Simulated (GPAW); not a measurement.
# Deformation density of RhTe

RhTe in the hexagonal space group P6₃/mmc; a = 3.478 Å and c = 7.650 Å. Plotted is the density by PBE in GPAW (a 450 eV cutoff and 8 × 8 × 3 k-points) minus the superposed densities of free spherical atoms, in a plane that holds the shortest Te–Rh distance. The cell and the atoms were relaxed with PBE first. Red marks more electrons than in the free atoms, blue fewer; grey discs hide the 0.65 Å about each nucleus in or near the plane.

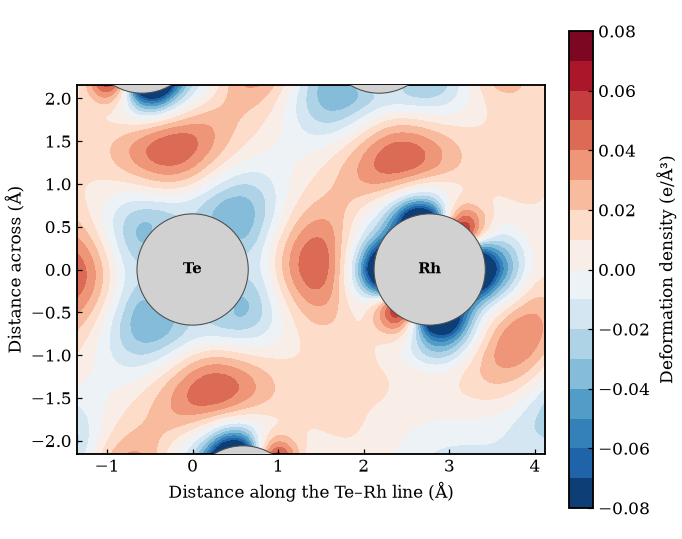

Te and Rh are 2.77 Å apart, and the deformation density between them is highest about halfway, at 0.052 e/Å³. Summed over the region nearest to each atom, the charges are Rh −0.14 e and Te +0.14 e (positive: electrons lost). Charges counted in this way are much smaller than oxidation numbers. Whether RhTe takes this structure at room conditions isn't tested here.

Unless a measurement is named, the values are calculated.

Run time: 19 s on 4 MPI ranks of Arm Neoverse N1, shared host (GPAW, SCF and density, PBE, TeRh, 4 atoms, k-mesh 8×8×3, cutoff 450 eV).
